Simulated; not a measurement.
The polonium ion Po³⁶⁺; electrons: [Kr] 4d10 4f2 (open shells shared over both j by 2j + 1). The calculation used the in-house radial solver at this level: Dirac Kohn-Sham, PBEsol, spin-unpolarised, spherical densities, point nucleus.

```
Z 84
configuration [Kr] 4d10 4f2
relativity Dirac
functional pbe_sol,pbe_sol
spin unpolarised
j_filling average
nucleus point
c 137.035999084
```

Wanted: the large and small radial components of the 4d5/2 spinor.

The spinor has κ = −3: the large component has l = 2 and 1 radial node (r = 0.184 bohr), the small one has l = 3. The small component carries 0.26 % of the norm; ⟨r⟩ = 0.374 bohr and the eigenvalue is −1710 eV.

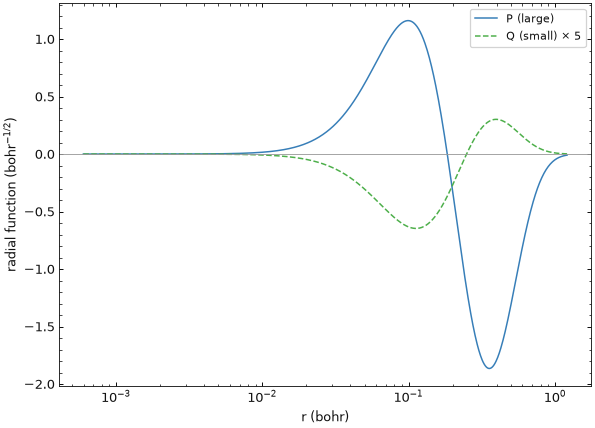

Timing: the run behind this needed 0.16 s of wall time on one thread (processor not recorded).
